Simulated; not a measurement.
# VI3Br: a trial structure relaxed

Aim: relax a trial structure of VI3Br and see where it ends.

Program: an electronic-structure code. Level of theory: DFT PBE, scalar-relativistic, plane waves, PAW. These are calculated values, not measurements.

## 1. The starting structure

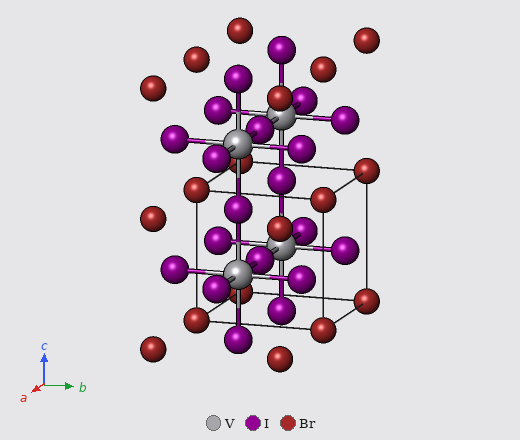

The starting structure, seen slightly off an axis (vanadium grey, iodine purple, bromine red). 2×1×2 cells are drawn. Atoms on the faces are drawn again on the opposite ones.

Structure file:

```xyz
5
Lattice="5.4222 0.0000 0.0000 0.0000 5.4222 0.0000 0.0000 0.0000 5.4222" Properties=species:S:1:pos:R:3 pbc="T T T"
V     2.7111    2.7111    2.7111
I     0.0000    2.7111    2.7111
I     2.7111    0.0000    2.7111
I     2.7111    2.7111    0.0000
Br    0.0000    0.0000    0.0000
```

A structure generator made this guess: species swapped into a database cell of CdCo3N (Pm-3m, No. 221), with Br on the Cd sites, I on the Co sites and V on the N sites. Lengths come from tabulated atomic sizes and are only a guess.

## 2. A first look at the guess

Input file input.yaml:

```yaml
crystal:
  lattice:
    - [5.4222189, 0.0, 0.0]
    - [0.0, 5.4222189, 0.0]
    - [0.0, 0.0, 5.4222189]
  atoms:
    - { symbol: V, position: [0.5, 0.5, 0.5], spin: 2.0 }
    - { symbol: I, position: [0.0, 0.5, 0.5] }
    - { symbol: I, position: [0.5, 0.0, 0.5] }
    - { symbol: I, position: [0.5, 0.5, 0.0] }
    - { symbol: Br, position: [0.0, 0.0, 0.0] }
basis:
  ecutwfc: 420
kpoints:
  mp_grid: { grid: [4, 4, 4] }
hamiltonian:
  xc: pbe
scf:
  occupations: { method: gaussian, width: 0.1 }
  lower_state_search: "off"
output:
  forces: true
  stress: true
  eigenvalues: true
  populations: true
magnetization:
  spin_polarized: true
```

Launch:

```bash
> dft run input.yaml --threads 1 --pin off --max-ram 2048MiB --backend cpu --events-out ev --progress --plain --runs-dir out
```

The program printed, shortened:

```text
[...]
SCF converged after 23 iterations
an eigenvalue changed by more than its tolerance at an iteration that met the thresholds in force, so the SCF went on 1 time: the last check found none over its tolerance
Magnetization: 1.0389 μB (36.0194 up, 34.9806 down)
Absolute magnetization: 3.1256 μB (∫|ρ↑−ρ↓|, with the PAW one-centre terms)
Spin contamination: 0.7094 ħ² per cell (⟨S²⟩ above its minimum at these occupations)
Per-site moments (μB) at R_I (Å): [(1.8500107318689296, 1.118332648125), (-0.12463003819794363, 1.118332648125), (-0.12463003819794369, 1.118332648125), (-0.12463003819794333, 1.118332648125), (-0.4978296518802184, 1.5815611982229933)]
Free energy (F): -28234.478773 eV
[...]
E sigma→0 (E₀):  -28234.467317 eV
Entropy (-TS):   -0.022912 eV (-4.582 meV/atom)
Fermi energy:    6.403706 eV
[...]
--- Forces (eV/Å), atoms counted from 1 ---
  atom   1  V      0.00000000    -0.00000000    -0.00000000
  atom   2  I      0.00000000    -0.00000000    -0.00000000
  atom   3  I     -0.00000000    -0.00000000    -0.00000000
  atom   4  I     -0.00000000    -0.00000000     0.00000000
  atom   5  Br    -0.00000000    -0.00000000    -0.00000000
[...]
--- Stress (GPa, compression-positive) ---
        0.944465       0.000000       0.000000
        0.000000       0.944465       0.000000
        0.000000       0.000000       0.944465
  P = ⅓ Tr σ = 0.9445 GPa (9.445 kbar)
--- Band table (eV; the first three rows and the last of 20) ---
[...]
--- Löwdin populations: 5 sites ---
  site symbol       q [e]    m [muB]
     0      V     12.3288     2.1394
     1      I     17.0218    -0.2078
     2      I     17.0218    -0.2078
     3      I     17.0218    -0.2078
     4     Br      7.3829    -0.5102
  spilling = 0.003140 (of n_electrons = 71.000000)
```

It took 45 s on 1 thread of Arm Neoverse N1, shared host; peak memory 0.48 GiB.

By site:

```
atom  moment in the atom's sphere (μB)  Löwdin electrons
  V1                              1.85             12.33
  I2                             -0.12             17.02
  I3                             -0.12             17.02
  I4                             -0.12             17.02
 Br5                             -0.50              7.38
```

The Löwdin counts miss 0.22 of the 71 electrons, which the atomic orbitals do not span, so they are no charges.

From the probe: pressure 0.9 GPa, largest force 0.00 eV/Å, gap on this mesh none (metal). The relaxation goes to the converged mesh at once.

## 3. Relaxation on the finer mesh

Input file input.yaml:

```yaml
crystal:
  lattice:
    - [5.4222189, 0.0, 0.0]
    - [0.0, 5.4222189, 0.0]
    - [0.0, 0.0, 5.4222189]
  atoms:
    - { symbol: V, position: [0.5, 0.5, 0.5], spin: 2.04 }
    - { symbol: I, position: [0.0, 0.5, 0.5], spin: -0.14 }
    - { symbol: I, position: [0.5, 0.0, 0.5], spin: -0.14 }
    - { symbol: I, position: [0.5, 0.5, 0.0], spin: -0.14 }
    - { symbol: Br, position: [0.0, 0.0, 0.0], spin: -0.55 }
basis:
  ecutwfc: 420
kpoints:
  mp_grid: { grid: [8, 8, 8] }
hamiltonian:
  xc: pbe
scf:
  occupations: { method: gaussian, width: 0.1 }
output:
  forces: true
  stress: true
  eigenvalues: true
  populations: true
magnetization:
  spin_polarized: true
relax:
  adjacent_minimum: "off"
  f_tol: 0.01
  max_steps: 80
  cell: { stress_tol: 0.05 }
```

Launch:

```bash
> dft run input.yaml --threads 1 --pin off --max-ram 2048MiB --backend cpu --events-out ev --progress --plain --runs-dir out
```

The program printed, shortened:

```text
Warning: RAYON_NUM_THREADS=1 ignored (pool sized by the plan → 1); use --threads N
[...]
Pseudopotentials: kind: paw
Pseudopotential: V, paw, valence charge 13, recommended cutoff 420 eV (normal), V.paw
Pseudopotential: I, paw, valence charge 17, recommended cutoff 420 eV (normal), I.paw
Pseudopotential: Br, paw, valence charge 7, recommended cutoff 420 eV (normal), Br.paw
Functional definition: PBE
[...]
Crystal: 5 atoms, lattice volume = 159.416 Å³
Basis set: ecut = 420 eV, 3119 PW (Γ), exchange–correlation on 80×80×80 points (8 copies of the dense FFT grid, shifted against one another)
Bands: 45, of which v1, the nominal top of the filled ones, is band 36 counted from 1 (35 counted from 0)
Symmetry: 48 space group operations
Space group: Pm-3m (ITA 221), of the structure as read, at distance tolerance 5.4e-5 Å
Magnetic group: BNS 221.92 (UNI 1594), of the structure as read, at distance tolerance 5.4e-5 Å
[...]
  cell:  # Å, volume = 164.0358 Å³
    - [5.474102416843237, 8.666684749742561e-34, 6.419766481290785e-35]
    - [3.5308715647099323e-34, 5.474102416843237, -6.419766481290786e-35]
    - [1.925929944387236e-34, -6.419766481290786e-35, 5.474102416843237]
  atoms:
    - { symbol: V, position: [0.49999999999999994, 0.49999999999999994, 0.49999999999999994] }
    - { symbol: I, position: [-1.1839740514161914e-36, 0.49999999999999994, 0.49999999999999994] }
    - { symbol: I, position: [0.49999999999999994, 5.80147285427552e-35, 0.49999999999999994] }
    - { symbol: I, position: [0.49999999999999994, 0.49999999999999994, 7.103844311385108e-36] }
    - { symbol: Br, position: [1.065576646750515e-35, -1.302371457091483e-35, 7.103844311234352e-36] }
--- Löwdin populations: 5 sites ---
  site symbol       q [e]    m [muB]
     0      V     12.3056     2.1680
     1      I     17.0382    -0.2142
     2      I     17.0382    -0.2142
     3      I     17.0382    -0.2142
     4     Br      7.3671    -0.5505
  spilling = 0.002995 (of n_electrons = 71.000000)
```

It took 6.3 min on 1 thread of Arm Neoverse N1, shared host; peak memory 0.69 GiB.

Relaxation path:

```csv
step,E - E(step 1) (eV/cell),largest force component (eV/Å),pressure (GPa),volume (Å³)
1,0.0000,0.0000,0.91,159.42
2,-0.0118,0.0000,0.20,163.02
3,-0.0124,0.0000,0.01,164.04
4,-0.0129,0.0000,0.01,164.04
```

Step 1 is the start. Step 4 repeats the geometry before it on a plane-wave basis chosen anew for that cell, so its energy need not be comparable with the rows above.

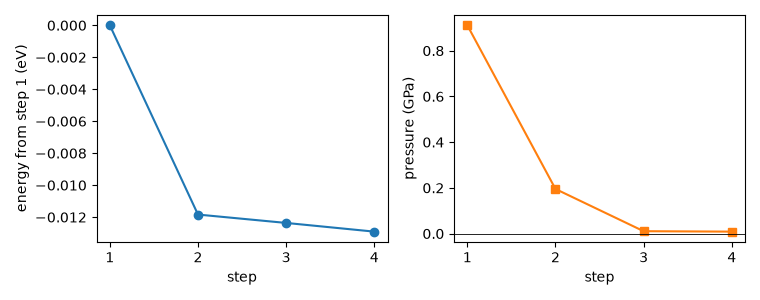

Energy and pressure along the relaxation.

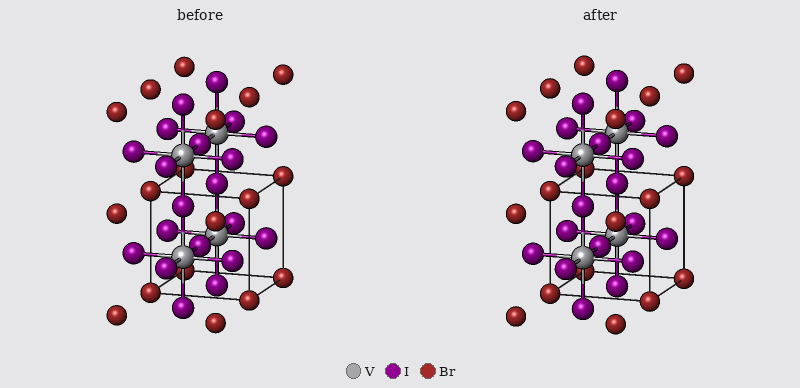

The structure before (left) and after (right) the relaxation, drawn at the same scale. The change is too small to see at this scale.

|  | before | after | change |
| --- | --- | --- | --- |
| a (Å) | 5.422 | 5.474 | +1.0 % |
| b (Å) | 5.422 | 5.474 | +1.0 % |
| c (Å) | 5.422 | 5.474 | +1.0 % |
| volume (Å³/atom) | 31.88 | 32.81 | +2.9 % |
| shortest distance (Å) | 2.711 | 2.737 | +1.0 % |
| space group (0.01 Å) | Pm-3m | Pm-3m | same |

Forces and stress were held to the start's 48 operations: a distortion of lower symmetry was not tested.

Site by site:

```
atom  moment in the atom's sphere (μB)  Löwdin electrons
  V1                              1.88             12.31
  I2                             -0.13             17.04
  I3                             -0.13             17.04
  I4                             -0.13             17.04
 Br5                             -0.54              7.37
```

The Löwdin counts miss 0.21 of the 71 electrons, which the atomic orbitals do not span, so they are no charges.

## 4. Variant: xc rpbe, ecutwfc left out

Input file input.yaml:

```yaml
crystal:
  lattice:
    - [5.4741024168, 0.0, 0.0]
    - [0.0, 5.4741024168, 0.0]
    - [0.0, 0.0, 5.4741024168]
  atoms:
    - { symbol: V, position: [0.5, 0.5, 0.5], spin: 2.04 }
    - { symbol: I, position: [0.0, 0.5, 0.5], spin: -0.14 }
    - { symbol: I, position: [0.5, 0.0, 0.5], spin: -0.14 }
    - { symbol: I, position: [0.5, 0.5, 0.0], spin: -0.14 }
    - { symbol: Br, position: [0.0, 0.0, 0.0], spin: -0.55 }
kpoints:
  mp_grid: { grid: [8, 8, 8] }
hamiltonian:
  xc: rpbe
scf:
  occupations: { method: gaussian, width: 0.1 }
output:
  forces: true
  eigenvalues: true
  stress: true
magnetization:
  spin_polarized: true
```

Launch:

```bash
> dft run input.yaml --threads 1 --pin off --max-ram 2048MiB --backend cpu --events-out ev --progress --plain --runs-dir out
```

The program printed:

```text
Warning: RAYON_NUM_THREADS=1 ignored (pool sized by the plan → 1); use --threads N
Engine: dft, aarch64-unknown-linux-gnu
Pseudopotentials: kind: paw
Pseudopotential: V, paw, valence charge 13, recommended cutoff 420 eV (normal), V.paw
Pseudopotential: I, paw, valence charge 17, recommended cutoff 420 eV (normal), I.paw
Pseudopotential: Br, paw, valence charge 7, recommended cutoff 420 eV (normal), Br.paw
Functional definition: RPBE
  parameter kappa = 0.804
  parameter beta = 0.06672455060314922
  exchange = rpbe_x(kappa = kappa, mu = beta*pi^2/3)
  correlation = pbe_c(beta = beta)
Crystal: 5 atoms, lattice volume = 164.036 Å³
Basis set: ecut = 420 eV, 3191 PW (Γ), exchange–correlation on 80×80×80 points (8 copies of the dense FFT grid, shifted against one another)
Bands: 45, of which v1, the nominal top of the filled ones, is band 36 counted from 1 (35 counted from 0)
Symmetry: 48 space group operations
Space group: Pm-3m (ITA 221), of the structure as read, at distance tolerance 5.5e-5 Å
Magnetic group: BNS 221.92 (UNI 1594), of the structure as read, at distance tolerance 5.5e-5 Å
k-points: 35 of 512
Non-local potential: V, projectors of the file, l = 0: 3, l = 1: 2, l = 2: 3, l = 3: 1
Non-local potential: I, projectors of the file, l = 0: 2, l = 1: 2, l = 2: 2, l = 3: 2
Non-local potential: Br, projectors of the file, l = 0: 2, l = 1: 2, l = 2: 2
PAW form: soft (Blöchl's): semilocal exchange-correlation on the pseudo side does not see the compensation charge
PAW frozen core: V, regenerated for the run's functional, and the local potential with it (the file was generated under x = pbe(κ = 0.804, μ = 0.2195149727645171), c = pbe(β = 0.06672455060314922))
PAW frozen core: I, regenerated for the run's functional, and the local potential with it (the file was generated under x = pbe(κ = 0.804, μ = 0.2195149727645171), c = pbe(β = 0.06672455060314922))
PAW frozen core: Br, regenerated for the run's functional, and the local potential with it (the file was generated under x = pbe(κ = 0.804, μ = 0.2195149727645171), c = pbe(β = 0.06672455060314922))
PAW one-centre angular grid: V, 590 points (default); XC on 64 Gauss nodes
PAW one-centre angular grid: I, 590 points (default); XC on 64 Gauss nodes
PAW one-centre angular grid: Br, 110 points (default); XC on 64 Gauss nodes
Starting moments: Σ|m| = 3.01 μB on 5 of 5 sites
Initial wavefunctions: pseudopotential atomic-orbital guess
Functional: x = rpbe, c = pbe(β = 0.06672455060314922)
SCF iter   1: F=—  HF=-28272.613307 eV  |F-HF|=—  |Δ(HF+E_count)|=         —  Δρ=7.44e-2 (↑7.44e-2 ↓9.46e-3)  dr2=2.02e1  dr2_m=1.78e0  M=1.334 μB ∫|m|=5.166 μB  β_m=0.30  ethr=3.10e-3  ⟨swp⟩=9.8  Hψ=14722  notcnv=0  defer=19
Mixer restart at iter 1: flushing history
preconditioner: auto → Kerker (q_TF=auto, 2.373 Å⁻¹)  [metal: Δε(μ)=0.013 eV  Ē_g=8.623 eV  σ=0.100 eV  W_gap=0.08  n_scr=32 (ndim 8)  ℏωp=16.7 eV  f_vac=0.032  D(μ)=7.17/eV (n_scr^D=80)]
spin=Collinear: Kerker preconditioning applied to the charge; magnetization (m = ρ↑ − ρ↓) channel mixes plain (no charge-response kernel on spin).
SCF iter   2: F=—  HF=-28272.955367 eV  |F-HF|=—  |Δ(HF+E_count)|=   3.42e-1  Δρ=2.72e-2 (↑2.72e-2 ↓9.51e-3)  dr2=6.15e0  dr2_m=1.54e-1  M=1.064 μB ∫|m|=4.508 μB  β_m=0.40  ethr=3.10e-3  ⟨swp⟩=3.6  Hψ=7047  notcnv=0  defer=229
SCF iter   3: F=—  HF=-28272.428863 eV  |F-HF|=—  |Δ(HF+E_count)|=   5.27e-1  Δρ=8.70e-3 (↑8.70e-3 ↓7.24e-3)  dr2=1.06e0  dr2_m=2.70e-2  M=1.007 μB ∫|m|=4.013 μB  β_m=0.64  ethr=3.10e-3  ⟨swp⟩=3.1  Hψ=4932  notcnv=0  defer=227
SCF iter   4: F=—  HF=-28272.237712 eV  |F-HF|=—  |Δ(HF+E_count)|=   1.91e-1  Δρ=1.70e-2 (↑1.70e-2 ↓2.68e-3)  dr2=5.21e-1  dr2_m=1.23e-1  M=1.001 μB ∫|m|=3.318 μB  β_m=0.82  ethr=1.49e-3  ⟨swp⟩=3.2  Hψ=4921  notcnv=0  defer=231
SCF iter   5: F=—  HF=-28272.449592 eV  |F-HF|=—  |Δ(HF+E_count)|=   2.12e-1  Δρ=3.87e-3 (↑3.87e-3 ↓1.14e-3)  dr2=3.13e-2  dr2_m=7.47e-3  M=1.003 μB ∫|m|=3.324 μB  β_m=0.91  ethr=7.34e-4  ⟨swp⟩=3.1  Hψ=5488  notcnv=0  defer=226
SCF iter   6: F=—  HF=-28272.456582 eV  |F-HF|=—  |Δ(HF+E_count)|=   6.99e-3  Δρ=6.99e-4 (↑6.99e-4 ↓4.89e-4)  dr2=2.53e-3  dr2_m=1.61e-4  M=1.004 μB ∫|m|=3.353 μB  β_m=0.92  ethr=4.41e-5  ⟨swp⟩=2.0  Hψ=5026  notcnv=0  defer=225
SCF iter   7: F=—  HF=-28272.459035 eV  |F-HF|=—  |Δ(HF+E_count)|=   2.45e-3  Δρ=5.87e-4 (↑5.87e-4 ↓2.09e-4)  dr2=1.23e-3  dr2_m=1.30e-4  M=1.003 μB ∫|m|=3.348 μB  β_m=0.96  ethr=3.57e-6  ⟨swp⟩=2.0  Hψ=5591  notcnv=0  defer=226
SCF iter   8: F=—  HF=-28272.460403 eV  |F-HF|=—  |Δ(HF+E_count)|=   1.37e-3  Δρ=5.69e-4 (↑5.69e-4 ↓1.08e-4)  dr2=1.29e-3  dr2_m=1.24e-4  M=1.003 μB ∫|m|=3.351 μB  β_m=0.98  ethr=1.74e-6  ⟨swp⟩=2.0  Hψ=4221  notcnv=0  defer=227
SCF iter   9: F=—  HF=-28272.460543 eV  |F-HF|=—  |Δ(HF+E_count)|=   1.40e-4  Δρ=2.85e-4 (↑2.85e-4 ↓9.34e-5)  dr2=3.49e-4  dr2_m=1.73e-5  M=1.003 μB ∫|m|=3.337 μB  β_m=0.99  ethr=1.74e-6  ⟨swp⟩=2.0  Hψ=4251  notcnv=0  defer=227
SCF iter  10: F=—  HF=-28272.460651 eV  |F-HF|=—  |Δ(HF+E_count)|=   1.08e-4  Δρ=1.99e-4 (↑1.99e-4 ↓3.05e-5)  dr2=9.65e-5  dr2_m=1.56e-5  M=1.003 μB ∫|m|=3.325 μB  β_m=1.00  ethr=4.91e-7  ⟨swp⟩=2.0  Hψ=4635  notcnv=0  defer=227
SCF iter  11: F=—  HF=-28272.460697 eV  |F-HF|=—  |Δ(HF+E_count)|=   4.62e-5  Δρ=1.65e-5 (↑1.65e-5 ↓1.14e-5)  dr2=1.68e-6  dr2_m=7.14e-8  M=1.003 μB ∫|m|=3.329 μB  β_m=1.00  ethr=1.36e-7  ⟨swp⟩=2.0  Hψ=4115  notcnv=0  defer=227
SCF iter  12: F=—  HF=-28272.460703 eV  |F-HF|=—  |Δ(HF+E_count)|=   5.44e-6  Δρ=5.49e-6 (↑5.49e-6 ↓5.12e-6)  dr2=2.75e-7  dr2_m=5.28e-9  M=1.003 μB ∫|m|=3.328 μB  β_m=1.00  ethr=2.36e-9  ⟨swp⟩=2.0  Hψ=4483  notcnv=0  defer=227
SCF iter  13: F=—  HF=-28272.460704 eV  |F-HF|=—  |Δ(HF+E_count)|=   1.14e-6  Δρ=7.05e-6 (↑7.05e-6 ↓1.64e-6)  dr2=1.53e-7  dr2_m=2.03e-8  M=1.003 μB ∫|m|=3.328 μB  β_m=1.00  ethr=3.88e-10  ⟨swp⟩=2.0  Hψ=4553  notcnv=0  defer=227
SCF iter  14: F=—  HF=-28272.460704 eV  |F-HF|=—  |Δ(HF+E_count)|=   1.23e-7  Δρ=2.29e-6 (↑2.29e-6 ↓4.44e-7)  dr2=1.51e-8  dr2_m=1.85e-9  M=1.003 μB ∫|m|=3.328 μB  β_m=1.00  ethr=2.16e-10  ⟨swp⟩=2.0  Hψ=4246  notcnv=0  defer=227
SCF iter  15: F=—  HF=-28272.460704 eV  |F-HF|=—  |Δ(HF+E_count)|=   9.44e-9  Δρ=4.96e-6 (↑4.96e-6 ↓7.82e-7)  dr2=1.09e-7  dr2_m=6.67e-9  M=1.003 μB ∫|m|=3.328 μB  β_m=1.00  ethr=2.12e-11  ⟨swp⟩=2.0  Hψ=4353  notcnv=0  defer=227
SCF iter  16: F=-28272.460704 eV  HF=-28272.460704 eV  |F-HF|=2.43e-8  |Δ(HF+E_count)|=   2.87e-9  Δρ=2.44e-6 (↑2.44e-6 ↓3.24e-7)  dr2=2.64e-8  dr2_m=1.72e-9  M=1.003 μB ∫|m|=3.328 μB  ethr=2.12e-11  ⟨swp⟩=12.3  Hψ=13302  notcnv=0
SCF 1 converged in 16 iterations: F = -28272.460704 eV  dr2 = 2.64e-8
SCF converged after 16 iterations
Magnetization: 1.0032 μB (36.0016 up, 34.9984 down)
Absolute magnetization: 3.3285 μB (∫|ρ↑−ρ↓|, with the PAW one-centre terms)
Spin contamination: 0.8295 ħ² per cell (⟨S²⟩ above its minimum at these occupations)
Per-site moments (μB) at R_I (Å): [(1.9287757078588452, 1.129033623465), (-0.13921765785199905, 1.129033623465), (-0.13921765785199935, 1.129033623465), (-0.13921765785199944, 1.129033623465), (-0.5608051073868645, 1.5966946626794414)]
Free energy (F): -28272.460704 eV
Harris-Foulkes:  -28272.460704 eV  (|F-HF|=2.43e-8)
Internal energy: -28272.431386 eV  (E = F + TS)
E sigma→0 (E₀):  -28272.446045 eV
Entropy (-TS):   -0.029318 eV (-5.864 meV/atom)
Fermi energy:    6.101961 eV
--- Per-component energies (eV) ---
  E_band       = -1416.991181
  E_kinetic    = 1030.788671
  E_local      = -8203.024039  (includes V_loc(G=0)·N_el)
  E_nonlocal   = -248.382041
  E_hartree    = 4055.298563
  E_xc         = -776.153226
  E_vxc        = -648.206465  (∫ρ·V_xc dr)
  E_paw        = -17846.866254  (= ΣΔE_a)
  E_vpaw       = -1458.755900  (= ΣTr[D̂ρ^β])
  E_aug_tail   = 0.000139  (compensation charges beyond the density's cutoff)
  E_ewald      = -6283.798093
  E_core_change = -0.295107  (= ΣΔE_core)
  E_smearing   = -0.029318  (= −TS)
  E_closure    = -0.000000  (closes the sum)
  Σ components = -28272.460704   (vs F -28272.460704, Δ=0.00e0)
--- Forces (eV/Å), atoms counted from 1 ---
  atom   1  V      0.00000000    -0.00000000     0.00000000
  atom   2  I      0.00000000    -0.00000000     0.00000000
  atom   3  I      0.00000000    -0.00000000    -0.00000000
  atom   4  I      0.00000000     0.00000000     0.00000000
  atom   5  Br    -0.00000000    -0.00000000    -0.00000000
  max |Σ_I F_I| component: 1.90e-28 eV/Å
--- Stress (GPa, compression-positive) ---
        1.919319       0.000000       0.000000
        0.000000       1.919319       0.000000
        0.000000       0.000000       1.919319
  P = ⅓ Tr σ = 1.9193 GPa (19.193 kbar)
--- Band table (eV; the first three rows and the last of 70) ---
  k-point 0 ↑: bands = ["-59.4398", "-38.6733", "-38.6723", "-38.6723", "-38.6233", "-38.6233", "-38.6233", "-38.6197", "-38.6197", "-38.6197", "-38.5130", "-38.5130", "-38.5114", "-38.5111", "-38.5111", "-38.5111", "-33.2277", "-33.2277", "-33.2277", "-7.1323", "-6.3798", "-5.7602", "-5.7602", "2.1187", "2.1187", "2.1187", "4.7559", "4.7559", "4.7559", "4.9566", "4.9566", "4.9566", "5.0333", "5.0333", "5.0333", "5.9575", "5.9575", "6.3645", "6.3645", "6.3645", "8.4899", "12.1629", "12.1629", "12.2067", "12.6989"]
  k-point 1 ↑: bands = ["-59.4398", "-38.6734", "-38.6725", "-38.6723", "-38.6233", "-38.6232", "-38.6232", "-38.6198", "-38.6198", "-38.6197", "-38.5130", "-38.5130", "-38.5114", "-38.5111", "-38.5111", "-38.5111", "-33.2277", "-33.2277", "-33.2273", "-7.0959", "-6.3852", "-5.7894", "-5.7587", "2.0950", "2.1606", "2.1606", "4.4809", "4.4809", "4.5423", "4.8635", "4.8635", "4.9139", "5.0344", "5.3582", "5.3582", "5.9275", "5.9582", "6.3428", "6.3428", "6.4367", "8.7987", "12.3043", "12.3801", "12.4720", "12.7544"]
  k-point 2 ↑: bands = ["-59.4398", "-38.6738", "-38.6728", "-38.6723", "-38.6233", "-38.6228", "-38.6228", "-38.6202", "-38.6202", "-38.6197", "-38.5130", "-38.5128", "-38.5116", "-38.5111", "-38.5111", "-38.5111", "-33.2277", "-33.2277", "-33.2261", "-6.9941", "-6.4120", "-5.8602", "-5.7552", "2.0193", "2.2787", "2.2787", "4.0340", "4.0340", "4.2545", "4.8152", "4.9550", "4.9550", "5.0370", "5.5486", "5.5486", "5.6603", "5.9595", "6.3354", "6.3354", "6.6042", "9.6703", "12.6939", "12.9203", "12.9827", "13.1570"]
  k-point 34 ↓: bands = ["-57.4751", "-38.7003", "-38.7003", "-38.7003", "-38.6489", "-38.6489", "-38.6489", "-38.6483", "-38.6483", "-38.6483", "-38.5398", "-38.5398", "-38.5398", "-38.5381", "-38.5374", "-38.5374", "-31.2643", "-31.2643", "-31.2643", "-7.1610", "-6.1556", "-6.1556", "-6.1556", "0.4090", "2.3525", "2.3525", "2.3525", "3.0041", "3.0041", "5.5134", "5.5134", "5.5134", "5.8883", "5.8883", "5.8883", "8.1826", "8.1826", "8.1826", "9.8826", "9.8826", "11.5020", "11.5020", "11.5020", "12.1543", "14.6304"]
```

It took 1.8 min on 1 thread of Arm Neoverse N1, shared host; peak memory 0.68 GiB.

```
    run     ending   energy change  pressure (GPa)  gap (eV)  abs. moment (μB)  force (eV/Å)  cycles     time
 step 3  converged               -             0.0      0.00              3.21          0.00       -  6.3 min
variant  converged  not comparable             1.9      0.00              3.33          0.00      16  1.8 min
```

Total energies don't compare across a change of functional; the pressure goes from 0.0 to 1.9 GPa and the absolute moment goes from 3.21 to 3.33 μB. At this fixed cell a higher pressure means that this functional prefers a larger volume than the reference.

## 5. What came out

| quantity | value |
| --- | --- |
| symmetry at the end (tolerance 0.05 Å) | space group Pm-3m (No. 221) |
| conventional cell | a = 5.474 Å, b = 5.474 Å, c = 5.474 Å, α = 90.00°, β = 90.00°, γ = 90.00° |
| volume | 32.81 Å³/atom |
| energy over the elements | -0.03 eV/atom |
| gap on the mesh | none (metal) |
| total moment | 1.01 μB/cell |

In words: The space group Pm-3m (No. 221) is kept, and the volume per atom grows by 2.9 % from the first guess. The formation energy of this structure is too near zero to say whether it is bound against the elements. No finished test with a distortion of lower symmetry is shown, so the end may be a saddle point. Spin-orbit coupling is left out for I. Other magnetic orders were not searched.
